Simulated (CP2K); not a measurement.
# MNDO run of CH7BClNSi (SMILES CB(N)[SiH2]Cl)

What is the vertical singlet–triplet gap of CH7BClNSi at MNDO? 

Program for the calculation: CP2K 2026.2.

1 further run of the same task is left out (set aside as unsound or not needed).

## Step 1: The structure to begin with

CH7BClNSi: 12 atoms, total charge 0, spin state singlet. SMILES: `CB(N)[SiH2]Cl`. The shape comes from a force field and isn't a relaxed structure. This is one conformer, not always the lowest.

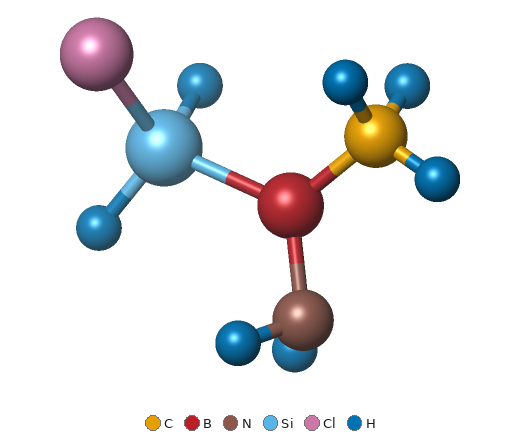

The structure, seen from a chosen angle (carbon amber, boron red, nitrogen brown, silicon blue, chlorine pink, hydrogen blue).

## Step 2: A single-point energy at MNDO

Contents of job.inp:

```
&GLOBAL
   PROJECT job
   RUN_TYPE ENERGY
   PRINT_LEVEL MEDIUM
&END GLOBAL

&FORCE_EVAL
   METHOD QS
   &DFT
      ! Quickstep
      &QS
         METHOD MNDO
         EPS_DEFAULT 1.0E-10
         &SE
            &COULOMB
               CUTOFF [angstrom] 50
               RC_RANGE [angstrom] 0
            &END COULOMB
            &EXCHANGE
               CUTOFF [angstrom] 50
               RC_RANGE [angstrom] 0
            &END EXCHANGE
         &END SE
      &END QS
      &POISSON
         PERIODIC NONE
         POISSON_SOLVER ANALYTIC
      &END POISSON
      ! SCF settings
      &SCF
         SCF_GUESS ATOMIC
         EPS_SCF 1.0E-06
         MAX_SCF 100
         &DIAGONALIZATION
            ALGORITHM STANDARD
         &END DIAGONALIZATION
         &MIXING
            METHOD DIRECT_P_MIXING
            ALPHA 0.4
         &END MIXING
      &END SCF
      ! extra output
      &PRINT
         &MOMENTS
            PERIODIC F
            REFERENCE COM
            MAX_MOMENT 1
         &END MOMENTS
         &MO ON
            ENERGIES T
            OCCUPATION_NUMBERS T
            NDIGITS 6
            &EACH
               QS_SCF 0
            &END EACH
            ADD_LAST NUMERIC
         &END MO
         &HIRSHFELD OFF
         &END HIRSHFELD
      &END PRINT
   &END DFT
   ! structure
   &SUBSYS
      ! box in angstrom
      &CELL
         ABC 12.9 12.7 12.1
         PERIODIC NONE
      &END CELL
      &COORD
         C     -1.591000     0.293800     0.079800
         B     -0.197400    -0.261000    -0.204100
         N     -0.047700    -1.400400    -1.204800
         Si     1.418900     0.489500     0.726100
         Cl     1.539000     2.501800     0.238800
         H     -1.892300     0.239300     1.140900
         H     -1.625500     1.417500    -0.196100
         H     -2.353700    -0.182200    -0.551100
         H      0.665200    -1.062300    -1.876700
         H      0.440000    -2.187700    -0.651000
         H      1.143400     0.328000     2.200700
         H      2.578000    -0.231500     0.331400
      &END COORD
      &TOPOLOGY
         &CENTER_COORDINATES
         &END CENTER_COORDINATES
      &END TOPOLOGY
   &END SUBSYS
&END FORCE_EVAL
```

Started as:

```
OMP_NUM_THREADS=1 cp2k.psmp -i job.inp -o job.out
```

The program printed:

```text
CP2K| version string:                                       CP2K version 2026.2
[...]
 GLOBAL| Method name                                                        CP2K
[...]
 GLOBAL| Run type                                                         ENERGY
[...]
                             - Atoms:                                         12
[...]
                             - Spherical basis functions:                     27
[...]
 Number of electrons:                                                         30
[...]
     1 P_Mix/Diag. 0.40E+00    0.0     0.82785229       -27.7947483462 -2.78E+01
[...]
    17 DIIS/Diag.  0.14E-06    0.0     0.00000024       -34.8601412998 -2.30E-12
  *** SCF run converged in    17 steps ***
  Core-core repulsion energy [eV]:                           1928.95632049378810
  Core Hamiltonian energy [eV]:                             -1497.87357397370965
  Two-electron integral energy [eV]:                        -2759.35086544402839
  Electronic energy [eV]:                                   -2877.54900669572407
  Total energy [eV]:                                         -948.59268620193563
  Atomic reference energy [eV]:                               946.65177588512438
  Heat of formation [kcal/mol]:                               -44.75845874445651
[...]
 SE_DIPOLE| Moment [Debye]         -1.14756554       1.88124694      -1.21537038
 SE_DIPOLE| Derivative [a.u.]       0.00000000       0.00000000       0.00000000
 ENERGY| Total FORCE_EVAL ( QS ) energy [hartree]            -34.860141299773780
[...]
```

Wall time 0.93 s (1 thread of Intel Xeon 6975P-C (Granite Rapids), shared host); peak memory 0.18 GiB.

## Step 3: The triplet

Contents of mol.inp:

```
&GLOBAL
 PROJECT_NAME mol
 RUN_TYPE ENERGY
 PRINT_LEVEL MEDIUM
&END

&FORCE_EVAL
 METHOD Quickstep
 &DFT
  CHARGE 0
  MULTIPLICITY 3
  SPIN_POLARIZED T
  &QS
   METHOD MNDO
   EPS_DEFAULT 1.0E-10
   &SE
    &COULOMB
     CUTOFF [angstrom] 50
     RC_RANGE [angstrom] 0
    &END
    &EXCHANGE
     CUTOFF [angstrom] 50
     RC_RANGE [angstrom] 0
    &END
   &END
  &END
  &POISSON
   PERIODIC NONE
   POISSON_SOLVER ANALYTIC
  &END
  &SCF
   SCF_GUESS ATOMIC
   EPS_SCF 1.0E-06
   MAX_SCF 150
   ADDED_MOS 4
   &DIAGONALIZATION
    ALGORITHM STANDARD
   &END
   &MIXING
    METHOD DIRECT_P_MIXING
    ALPHA 0.4
   &END
  &END
  &PRINT
   &MOMENTS
    PERIODIC F
    REFERENCE COM
    MAX_MOMENT 1
   &END
   &MO ON
    ENERGIES T
    OCCUPATION_NUMBERS T
    NDIGITS 6
    &EACH
     QS_SCF 0
    &END
    ADD_LAST NUMERIC
   &END
   &HIRSHFELD OFF
   &END
  &END
 &END
 &SUBSYS
  &CELL
   ABC [angstrom] 12.9 12.7 12.1
   PERIODIC NONE
  &END
  &COORD
   C     -1.591000     0.293800     0.079800
   B     -0.197400    -0.261000    -0.204100
   N     -0.047700    -1.400400    -1.204800
   Si     1.418900     0.489500     0.726100
   Cl     1.539000     2.501800     0.238800
   H     -1.892300     0.239300     1.140900
   H     -1.625500     1.417500    -0.196100
   H     -2.353700    -0.182200    -0.551100
   H      0.665200    -1.062300    -1.876700
   H      0.440000    -2.187700    -0.651000
   H      1.143400     0.328000     2.200700
   H      2.578000    -0.231500     0.331400
  &END
  &TOPOLOGY
   &CENTER_COORDINATES
   &END
  &END
 &END
&END
```

Started as:

```
OMP_NUM_THREADS=1 cp2k.psmp mol.inp > mol.out
```

The program printed:

```text
CP2K| version string:                                       CP2K version 2026.2
[...]
 GLOBAL| Method name                                                        CP2K
[...]
 GLOBAL| Run type                                                         ENERGY
[...]
                             - Atoms:                                         12
[...]
                             - Spherical basis functions:                     27
[...]
 Number of electrons:                                                         16
[...]
     1 P_Mix/Diag. 0.40E+00    0.0     0.41578237       -27.7947483462 -2.78E+01
[...]
    73 DIIS/Diag.  0.12E-06    0.0     0.00000034       -34.7553700592  8.24E-13
  *** SCF run converged in    73 steps ***
  Core-core repulsion energy [eV]:                           1928.95632049378810
  Core Hamiltonian energy [eV]:                             -1478.83243125377476
  Two-electron integral energy [eV]:                        -2791.73120999263165
  Electronic energy [eV]:                                   -2874.69803625009081
  Total energy [eV]:                                         -945.74171575630248
  Atomic reference energy [eV]:                               946.65177588512438
  Heat of formation [kcal/mol]:                                20.98648679335631
[...]
 SE_DIPOLE| Moment [Debye]         -2.17254328       3.73058373       0.22724559
 SE_DIPOLE| Derivative [a.u.]       0.00000000       0.00000000       0.00000000
 ENERGY| Total FORCE_EVAL ( QS ) energy [hartree]            -34.755370059153975
[...]
```

It took 1.1 s on 1 thread of Intel Xeon 6975P-C (Granite Rapids), shared host; peak memory 0.19 GiB.

## Step 4: Outcome

At MNDO:

| quantity | value |
| --- | --- |
| singlet: total energy | -34.86014 Eh |
| singlet: dipole moment | 2.52 D |
| singlet: HOMO energy | -9.69 eV |
| singlet: heat of formation | -44.8 kcal/mol |
| triplet: total energy | -34.75537 Eh |
| triplet: dipole moment | 4.32 D |
| triplet: HOMO energy (highest over α and β) | -6.81 eV |
| triplet: LUMO energy (lowest over α and β) | -2.98 eV |
| triplet: heat of formation | 21.0 kcal/mol |
| vertical energy of the triplet above the singlet | 2.851 eV |

What this shows: At this shape the triplet lies 2.85 eV (275 kJ/mol) above the singlet.
